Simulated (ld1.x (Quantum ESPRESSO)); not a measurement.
# Pseudopotential generation for gallium: PAW, PBE

Aim: build the potential from the settings below, then test how well it stands in for the atom: other configurations, scattering, ghost states and the plane-wave cutoff that it needs.

Method: ld1.x (Quantum ESPRESSO) 7.5, PBE, scalar-relativistic.

### Step 1. The atom and the settings

Typed settings, in words:

| Item | Value |
| --- | --- |
| element | gallium (Ga, Z = 31) |
| type | PAW |
| frozen core | [Ne] 3s2 |
| valence charge | 19 |
| reference configuration | 3p6 3d10 4s2 4p0.5 (charge +0.5) |
| partial waves | 4s (bound): rcut 1.40, rcutus 1.85 bohr; 4s channel at 1.3 Ry: rcut 1.40, rcutus 1.85 bohr; 3p (bound): rcut 1.00, rcutus 1.15 bohr; 4p (bound): rcut 1.00, rcutus 1.15 bohr; 3d (bound): rcut 0.70, rcutus 0.90 bohr; 3d channel at 2.8 Ry: rcut 0.70, rcutus 0.90 bohr; 4f channel at 0.25 Ry: rcut 1.45, rcutus 1.70 bohr |
| local potential | all-electron potential smoothed inside 0.85 bohr (lloc = -2) |
| core correction | not asked for |
| augmentation charge | PSQ, inside the norm-conserving radii |

An earlier all-electron run gives the scale for the radii.

All-electron outer shells of the reference configuration (PBE, scalar-relativistic, ld1.x):

```tsv
shell	level (eV)	outermost node (bohr)	outermost maximum (bohr)
2p	-1102.67	–	0.15
3s	-151.96	0.27	0.56
3p	-102.70	0.24	0.56
3d	-22.99	–	0.53
4s	-12.43	0.81	1.87
4p	-5.62	0.87	2.41
```

### Step 2. The generation run

The input, Ga.in:

```
 &input
   title='Ga', zed=31., rel=1, dft='PBE', iswitch=3,
   config='[Ar] 3d10 4s2 4p0.5 4f-2',
   nld=4, rlderiv=2.00, eminld=-10.0, emaxld=5.0, deld=0.04
 /
 &inputp
   pseudotype=3, lpaw=.true., tm=.true., lloc=-2, rcloc=0.85,
   nlcc=.false.,
   which_augfun='PSQ', rmatch_augfun_nc=.true.,
   file_pseudopw='Ga.UPF', file_wfcaegen='ae.wfc', file_wfcncgen='nc.wfc', file_beta='beta', file_chi='chi', file_wfcusgen='us.wfc'
 /
7
4S  1  0   2.00   0.00  1.40  1.85  0.0
4S  1  0   0.00   1.30  1.40  1.85  0.0
3P  2  1   6.00   0.00  1.00  1.15  0.0
4P  3  1   0.50   0.00  1.00  1.15  0.0
3D  3  2  10.00   0.00  0.70  0.90  0.0
3D  3  2   0.00   2.80  0.70  0.90  0.0
4F  4  3  -2.00   0.25  1.45  1.70  0.0
 &test
   configts(1)='3p6 3d10 4s2 4p0.5'
 /
```

On the command line:

```sh
$ ld1.x < Ga.in > Ga.out
```

The output, Ga.out (without the banner and most projector matrices):

```text
     Program LD1 v.7.5

     !!!!!!!!!!!!!!!!!!! WARNING !!!!!!!!!!!!!!!!!!!!!!!
     Message from routine ld1_readin:
     US requires at least two energies per channel 4F
     !!!!!!!!!!!!!!!!!!!!!!!!!!!!!!!!!!!!!!!!!!!!!!!!!!!
     --------------------------- All-electron run ----------------------------

     Ga
     scalar relativistic calculation

     atomic number is 31.00
     dft =PBE   lsd =0 sic =0 latt =0  beta=0.20 tr2=1.0E-14
     Exchange-correlation= PBE
                           (   1   4   3   4   0   0   0)
     mesh =1205 r(mesh) = 101.09016 a.u. xmin = -7.00 dx = 0.01250
     1 Ry =  13.60569312 eV, c = 137.03599908

     n l     nl                  e(Ry)          e(Ha)          e(eV)
     1 0     1S 1( 2.00)      -752.1721      -376.0860    -10233.8225
     2 0     2S 1( 2.00)       -93.0609       -46.5305     -1266.1581
     2 1     2P 1( 6.00)       -81.0450       -40.5225     -1102.6729
     3 0     3S 1( 2.00)       -11.1691        -5.5845      -151.9629
     3 1     3P 1( 6.00)        -7.5482        -3.7741      -102.6979
     3 2     3D 1(10.00)        -1.6896        -0.8448       -22.9888
     4 0     4S 1( 2.00)        -0.9134        -0.4567       -12.4272
     4 1     4P 1( 0.50)        -0.4132        -0.2066        -5.6219

     final scf error:  5.8E-15 reached in  29 iterations

     Etot =   -3887.729917 Ry,   -1943.864958 Ha,  -52895.260192 eV

     Ekin =    3953.845768 Ry,    1976.922884 Ha,   53794.812178 eV
     Encl =   -9360.492638 Ry,   -4680.246319 Ha, -127355.990318 eV
     Eh   =    1669.688649 Ry,     834.844325 Ha,   22717.271373 eV
     Exc  =    -150.771696 Ry,     -75.385848 Ha,   -2051.353425 eV

     normalization and overlap integrals

     s(1S/1S) =  1.000000  <r> =   0.0486  <r2> =    0.0032  r(max) =   0.0319
     s(2S/2S) =  1.000000  <r> =   0.2178  <r2> =    0.0560  r(max) =   0.1833
     s(2P/2P) =  1.000000  <r> =   0.1907  <r2> =    0.0446  r(max) =   0.1464
     s(3S/3S) =  1.000000  <r> =   0.6518  <r2> =    0.4907  r(max) =   0.5647
     s(3P/3P) =  1.000000  <r> =   0.6792  <r2> =    0.5442  r(max) =   0.5647
     s(3D/3D) =  1.000000  <r> =   0.8094  <r2> =    0.8589  r(max) =   0.5305
     s(4S/4S) =  1.000000  <r> =   2.2812  <r2> =    6.0200  r(max) =   1.8748
     s(4P/4P) =  1.000000  <r> =   3.0942  <r2> =   11.3185  r(max) =   2.4073

     ------------------------ End of All-electron run ------------------------

     --------------------- Generating PAW atomic setup --------------------

      Generating local potential from pseudized AE potential:
      Matching radius rcloc =   0.8500
      Enforcing V''(0)=0 (lloc=-2)

      Local pseudo, rcloc= 0.853 Estimated cut-off energy=    43.35 Ry

      Computing core charge for PAW:

       r > 0.29 : true rho core
       r < 0.29 : rho core = a sin(br)/r    a=  94.62  b=   8.73

      Integrated core pseudo-charge :   6.35
      Wfc-us  4S rcutus= 1.852  Estimated cut-off energy=    12.90 Ry
      Wfc-us  4S rcutus= 1.852  Estimated cut-off energy=    17.08 Ry
      Wfc-us  3P rcutus= 1.151  Estimated cut-off energy=    63.86 Ry
      Wfc-us  4P rcutus= 1.151  Estimated cut-off energy=   120.11 Ry
      Wfc-us  3D rcutus= 0.897  Estimated cut-off energy=   142.69 Ry
      Wfc-us  3D rcutus= 0.897  Estimated cut-off energy=   187.47 Ry
      Wfc-us  4F rcutus= 1.718  Estimated cut-off energy=    47.22 Ry

     Required augmentation: PSQ   radius:    1.850000

     Q pseudized with Bessel functions
     Expected ecutrho=     915.5254 due to l1=  2   l2=  3

     Estimated PAW energy = -510.487446 Ryd

     The PAW screened D coefficients
     1.56243     1.73288     0.00000     0.00000     0.00000     0.00000
     0.00000
     1.73288     1.93924     0.00000     0.00000     0.00000     0.00000
     0.00000
     0.00000     0.00000    -4.37751    -0.06020     0.00000     0.00000
     0.00000
     0.00000     0.00000    -0.06020    -0.47713     0.00000     0.00000
     0.00000
     0.00000     0.00000     0.00000     0.00000    -4.72181    -3.04033
     0.00000
     0.00000     0.00000     0.00000     0.00000    -3.04033    -1.93801
     0.00000
     0.00000     0.00000     0.00000     0.00000     0.00000     0.00000
    -0.00579

     The PAW descreened D coefficients (US)
     1.13875     1.10443     0.00000     0.00000     0.00000     0.00000
     0.00000
     1.10443     1.06153     0.00000     0.00000     0.00000     0.00000
     0.00000
     0.00000     0.00000     2.41400    -1.19267     0.00000     0.00000
     0.00000
     0.00000     0.00000    -1.19267    -2.11304     0.00000     0.00000
     0.00000
     0.00000     0.00000     0.00000     0.00000     0.58392     0.98000
     0.00000
     0.00000     0.00000     0.00000     0.00000     0.98000     1.10728
     0.00000
     0.00000     0.00000     0.00000     0.00000     0.00000     0.00000
     0.06764

     ------------------- End of pseudopotential generation -------------------

     [... the all-electron block is printed once more ...]


     Computing logarithmic derivative in   2.00829
     Computing logarithmic derivative in   2.00829
     Computing the partial wave expansion
     R is outside the sphere for l=    0 j= 0.00
     R is outside the sphere for l=    0 j= 0.00
     R is outside the sphere for l=    1 j= 0.00
     R is outside the sphere for l=    1 j= 0.00
     R is outside the sphere for l=    2 j= 0.00
     R is outside the sphere for l=    2 j= 0.00
     R is outside the sphere for l=    3 j= 0.00

     ---------------------- Testing the pseudopotential ----------------------

     Ga
     scalar relativistic calculation

     atomic number is 31.00   valence charge is 19.00
     dft = SLA  PW   PBX  PBC   lsd =0 sic =0 latt =0  beta=0.20 tr2=1.0E-14
     mesh =1205 r(mesh) = 101.09016 xmin = -7.00 dx = 0.01250

     n l     nl             e AE (Ry)        e PS (Ry)    De AE-PS (Ry)
     2 1     3P   1( 6.00)       -7.54816       -7.54818        0.00002
     3 2     3D   1(10.00)       -1.68964       -1.68968        0.00004
     1 0     4S   1( 2.00)       -0.91338       -0.91338       -0.00001
     3 1     4P   1( 0.50)       -0.41320       -0.41318       -0.00002

     eps = 3.3E-16  iter =  6

     Etot =   -3887.729917 Ry,   -1943.864958 Ha,  -52895.260192 eV
     Etotps =  -510.487585 Ry,    -255.243793 Ha,   -6945.537425 eV

     Ekin =     489.008569 Ry,     244.504284 Ha,    6653.300522 eV
     Encl =   -1201.309832 Ry,    -600.654916 Ha,  -16344.652914 eV
     Ehrt =     352.585274 Ry,     176.292637 Ha,    4797.167039 eV
     Ecxc =    -150.771596 Ry,     -75.385798 Ha,   -2051.352073 eV

     ---------------------- End of pseudopotential test ----------------------
```

It took 2.5 s on 1 thread, shared host. This counts the later configuration tests of the new file too.

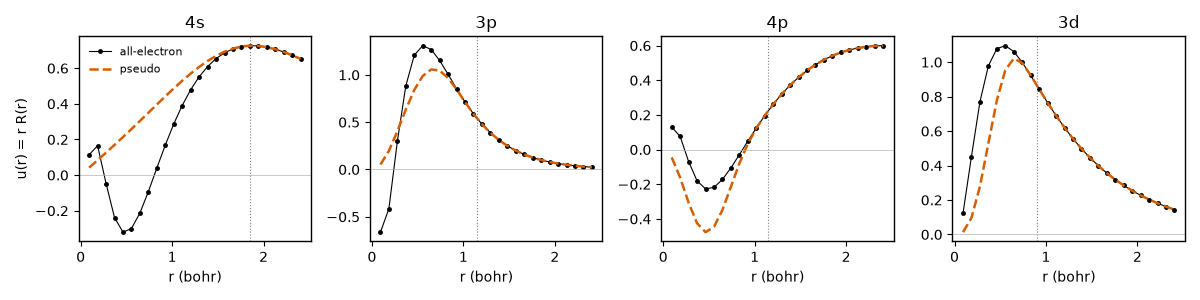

All-electron and pseudo partial waves (4s, 3p, 4p, 3d), with the matching radii dotted. The curves join 26 sampled radii, too few to resolve the innermost nodes.

### Step 3. Testing the new file in other configurations

The input, Ga.test.in:

```
 &input
   title='Ga', zed=31., rel=1, dft='PBE', iswitch=2,
   config='[Ar] 3d10 4s2 4p0.5 4f-2'
 /
 &test
   file_pseudo='Ga.UPF', nconf=8,
   configts(1)='3p6 3d10 4s2 4p0.5',
   configts(2)='3p6 3d10 4s2 4p1',
   configts(3)='3p6 3d10 4s2 4p0',
   configts(4)='3p6 3d10 4s1 4p0',
   configts(5)='3p6 3d10 4s0 4p3',
   configts(6)='3p6 3d10 4s1 4p1',
   configts(7)='3p6 3d10 4s2 4p1.3',
   configts(8)='3p5 3d10 4s2 4p1'
 /
```

On the command line:

```sh
$ ld1.x < Ga.test.in > Ga.test.out
```

Ga.test.out, the pseudopotential blocks:

```text
     ---------------------- Testing the pseudopotential ----------------------

     Ga
     scalar relativistic calculation

     atomic number is 31.00   valence charge is 19.00
     dft =SLA  PW   PBX  PBC   lsd =0 sic =0 latt =0  beta=0.20 tr2=1.0E-14
     mesh =1205 r(mesh) = 101.09016 xmin = -7.00 dx = 0.01250

     n l     nl             e AE (Ry)        e PS (Ry)    De AE-PS (Ry)
     2 1     3P   1( 6.00)       -7.54816       -7.54818        0.00002
     3 2     3D   1(10.00)       -1.68964       -1.68968        0.00004
     1 0     4S   1( 2.00)       -0.91338       -0.91338       -0.00001
     3 1     4P   1( 0.50)       -0.41320       -0.41318       -0.00002

     eps = 3.3E-16  iter =  6

     Etot =   -3887.729917 Ry,   -1943.864958 Ha,  -52895.260192 eV
     Etotps =  -510.487585 Ry,    -255.243793 Ha,   -6945.537425 eV

     Ekin =     489.008569 Ry,     244.504284 Ha,    6653.300522 eV
     Encl =   -1201.309832 Ry,    -600.654916 Ha,  -16344.652914 eV
     Ehrt =     352.585274 Ry,     176.292637 Ha,    4797.167039 eV
     Ecxc =    -150.771596 Ry,     -75.385798 Ha,   -2051.352073 eV

     ---------------------- End of pseudopotential test ----------------------

     ---------------------- Testing the pseudopotential ----------------------

     Ga
     [...]
     n l     nl             e AE (Ry)        e PS (Ry)    De AE-PS (Ry)
     2 1     3P   1( 6.00)       -7.26602       -7.26617        0.00015
     3 2     3D   1(10.00)       -1.40782       -1.40798        0.00016
     1 0     4S   1( 2.00)       -0.65769       -0.65768       -0.00001
     3 1     4P   1( 1.00)       -0.18956       -0.18955       -0.00001

     eps = 8.5E-15  iter = 11

     Etot =   -3887.879138 Ry,   -1943.939569 Ha,  -52897.290452 eV
     Etotps =  -510.636817 Ry,    -255.318409 Ha,   -6947.567830 eV
     dEtot_ae =      -0.149221 Ry
     dEtot_ps =      -0.149232 Ry,   Delta E=       0.000011 Ry

     [...]
     ---------------------- End of pseudopotential test ----------------------

     ---------------------- Testing the pseudopotential ----------------------

     Ga
     [...]
     n l     nl             e AE (Ry)        e PS (Ry)    De AE-PS (Ry)
     2 1     3P   1( 6.00)       -7.87490       -7.87471       -0.00019
     3 2     3D   1(10.00)       -2.01549       -2.01534       -0.00014
     1 0     4S   1( 2.00)       -1.20034       -1.20035        0.00001
     3 1     4P   1( 0.00)       -0.66647       -0.66648        0.00001

     eps = 9.4E-15  iter = 11

     Etot =   -3887.461073 Ry,   -1943.730537 Ha,  -52891.602393 eV
     Etotps =  -510.218710 Ry,    -255.109355 Ha,   -6941.879200 eV
     dEtot_ae =       0.268843 Ry
     dEtot_ps =       0.268875 Ry,   Delta E=      -0.000031 Ry

     [...]
     ---------------------- End of pseudopotential test ----------------------

     ---------------------- Testing the pseudopotential ----------------------

     Ga
     [...]
     n l     nl             e AE (Ry)        e PS (Ry)    De AE-PS (Ry)
     2 1     3P   1( 6.00)       -8.76072       -8.76026       -0.00047
     3 2     3D   1(10.00)       -2.89274       -2.89231       -0.00042
     1 0     4S   1( 1.00)       -1.91606       -1.91593       -0.00013
     3 1     4P   1( 0.00)       -1.30377       -1.30385        0.00008

     eps = 5.0E-15  iter =  9

     Etot =   -3885.908206 Ry,   -1942.954103 Ha,  -52870.474558 eV
     Etotps =  -508.665709 Ry,    -254.332855 Ha,   -6920.749541 eV
     dEtot_ae =       1.821710 Ry
     dEtot_ps =       1.821876 Ry,   Delta E=      -0.000165 Ry

     [...]
     ---------------------- End of pseudopotential test ----------------------

     ---------------------- Testing the pseudopotential ----------------------

     Ga
     [...]
     n l     nl             e AE (Ry)        e PS (Ry)    De AE-PS (Ry)
     2 1     3P   1( 6.00)       -7.53707       -7.53685       -0.00021
     3 2     3D   1(10.00)       -1.67078       -1.67060       -0.00018
     1 0     4S   1( 0.00)       -0.80735       -0.80725       -0.00010
     3 1     4P   1( 3.00)       -0.29537       -0.29534       -0.00003

     eps = 1.4E-15  iter = 12

     Etot =   -3886.896388 Ry,   -1943.448194 Ha,  -52883.919461 eV
     Etotps =  -509.654023 Ry,    -254.827012 Ha,   -6934.196236 eV
     dEtot_ae =       0.833528 Ry
     dEtot_ps =       0.833562 Ry,   Delta E=      -0.000034 Ry

     [...]
     ---------------------- End of pseudopotential test ----------------------

     ---------------------- Testing the pseudopotential ----------------------

     Ga
     [...]
     n l     nl             e AE (Ry)        e PS (Ry)    De AE-PS (Ry)
     2 1     3P   1( 6.00)       -8.01339       -8.01320       -0.00019
     3 2     3D   1(10.00)       -2.14975       -2.14958       -0.00016
     1 0     4S   1( 1.00)       -1.28054       -1.28046       -0.00007
     3 1     4P   1( 1.00)       -0.73071       -0.73067       -0.00004

     eps = 8.5E-15  iter = 13

     Etot =   -3886.919219 Ry,   -1943.459609 Ha,  -52884.230082 eV
     Etotps =  -509.676832 Ry,    -254.838416 Ha,   -6934.506570 eV
     dEtot_ae =       0.810698 Ry
     dEtot_ps =       0.810753 Ry,   Delta E=      -0.000055 Ry

     [...]
     ---------------------- End of pseudopotential test ----------------------

     ---------------------- Testing the pseudopotential ----------------------

     Ga
     [...]
     n l     nl             e AE (Ry)        e PS (Ry)    De AE-PS (Ry)
     2 1     3P   1( 6.00)       -7.12502       -7.12522        0.00020
     3 2     3D   1(10.00)       -1.26683       -1.26703        0.00020
     1 0     4S   1( 2.00)       -0.52577       -0.52577       -0.00000
     3 1     4P   1( 1.30)       -0.07511       -0.07510       -0.00001

     eps = 1.5E-15  iter = 12

     Etot =   -3887.918382 Ry,   -1943.959191 Ha,  -52897.824395 eV
     Etotps =  -510.676057 Ry,    -255.338029 Ha,   -6948.101721 eV
     dEtot_ae =      -0.188465 Ry
     dEtot_ps =      -0.188472 Ry,   Delta E=       0.000007 Ry

     [...]
     ---------------------- End of pseudopotential test ----------------------

     ---------------------- Testing the pseudopotential ----------------------

     Ga
     [...]
     n l     nl             e AE (Ry)        e PS (Ry)    De AE-PS (Ry)
     2 1     3P   1( 5.00)       -8.69183       -8.70044        0.00861  !
     3 2     3D   1(10.00)       -2.76390       -2.77106        0.00716  !
     1 0     4S   1( 2.00)       -1.42644       -1.42592       -0.00051
     3 1     4P   1( 1.00)       -0.81928       -0.81909       -0.00019

     eps = 7.0E-15  iter = 16

     Etot =   -3879.926213 Ry,   -1939.963106 Ha,  -52789.085391 eV
     Etotps =  -502.676690 Ry,    -251.338345 Ha,   -6839.264791 eV
     dEtot_ae =       7.803704 Ry
     dEtot_ps =       7.810895 Ry,   Delta E=      -0.007191 Ry

     [...]
     ---------------------- End of pseudopotential test ----------------------
```

The tests as a table, with energies relative to 3p6 3d10 4s2 4p0.5. The frozen-core shift comes from a second all-electron run, not shown, with the core orbitals held at their reference shape; it is that run's ΔE less the relaxed one.

| valence configuration | charge | ΔE all-electron (eV) | error AE − PS (meV) | frozen-core shift (meV) |
| --- | --- | --- | --- | --- |
| 3p6 3d10 4s2 4p1 | 0 | -2.030 | +0.1 | -0.2 |
| 3p6 3d10 4s2 4p0 | +1 | 3.658 | -0.4 | +0.4 |
| 3p6 3d10 4s1 4p0 | +2 | 24.786 | -2.2 | +2.6 |
| 3p6 3d10 4s0 4p3 | 0 | 11.341 | -0.5 | +1.3 |
| 3p6 3d10 4s1 4p1 | +1 | 11.030 | -0.7 | +1.2 |
| 3p6 3d10 4s2 4p1.3 | -0.3 | -2.564 | +0.1 | -0.2 |
| 3p5 3d10 4s2 4p1 | +1 | 106.175 | -98 | +71 |

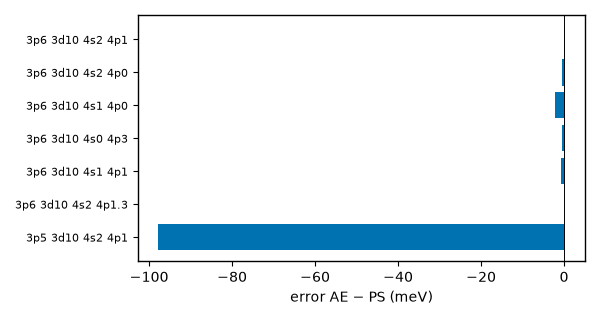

Error of the potential in each test configuration.

### Step 4. Does it scatter like the atom?

Taken from the files of the generation run. The phase is arctan(r·u′/u) with u = r·R, unwrapped, with energies in Ry. A pole is an energy at which the radial function vanishes at the test radius. The pseudo phase is shifted by a multiple of π to meet the all-electron one at the reference energy. Levels narrower than the energy grid can be missing from the poles. Where the grid stepped over a known ghost or core level, its pole and its step of π were put in at the level's energy. Left out: f, where the overlap operator is not positive , so their phases aren't trusted. The last column is the largest difference on the grid between −1 and +1 Ry.

| channel | radius (bohr) | reference (Ry) | poles AE | poles PS | window around the reference with phases within 0.05 rad (Ry) | largest difference near zero (rad) |
| --- | --- | --- | --- | --- | --- | --- |
| s | 2.01 | -0.91 | 2.42 | -2.97, 2.42 | above -3.0 | 0.000 |
| p | 2.01 | -0.41 | -7.52, 3.93 | -7.52, 3.90 | the whole range | 0.000 |
| d | 2.01 | -1.69 | -1.53 | -1.53 | the whole range | 0.000 |

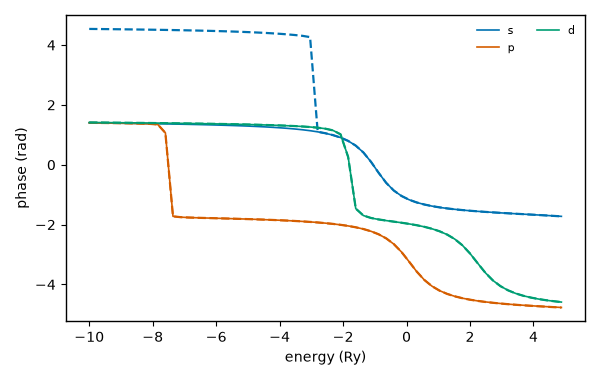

All-electron (solid) and pseudo (dashed) phases against energy.

### Step 5. Plane-wave convergence, by spherical Bessel functions

This step uses the generator's waves and projectors in a separate script. Basis: spherical Bessel functions vanishing at 20 bohr, q² up to the cutoff; potential fixed at the reference.

No cutoffs are read. The overlap operator is not positive in f (lowest eigenvalue -2.135), so the test is not defined there. Ghost test: ghost state, bound below the all-electron valence or empty levels of the same l: s at -40.4 eV (f not tested).

### Step 6. Summary of results

| quantity | value |
| --- | --- |
| cutoffs | not determined |
| bound ghosts | s at -40.36 eV |
| largest test error (AE − PS) | -98 meV, for 3p5 3d10 4s2 4p1 |
| largest phase difference near zero energy, channels read | 0.000 rad |
| lowest eigenvalue of the overlap (Bessel basis) | -2.135 (f) |
| density cutoff estimated by the generator | 916 Ry |

**Reading.** A bound ghost (s) makes it unfit for use: electrons can fall into a state that the atom doesn't have. The overlap operator is not positive definite in f, so a plane-wave run would break down once the basis is large enough. By total energies transferability is fair: the largest error is 98 meV on 106.2 eV, for 3p5 3d10 4s2 4p1. That test lies far up in energy; among those under 40 eV, nearer to bonding, the largest error is 2.2 meV. Freezing the core accounts for most of it. No cutoffs are read. Near zero energy the phases of the channels with partial waves that could be evaluated agree within 0.001 rad. The pseudo curves have a pole with no partner nearby in the atom's: s at -2.97 Ry.
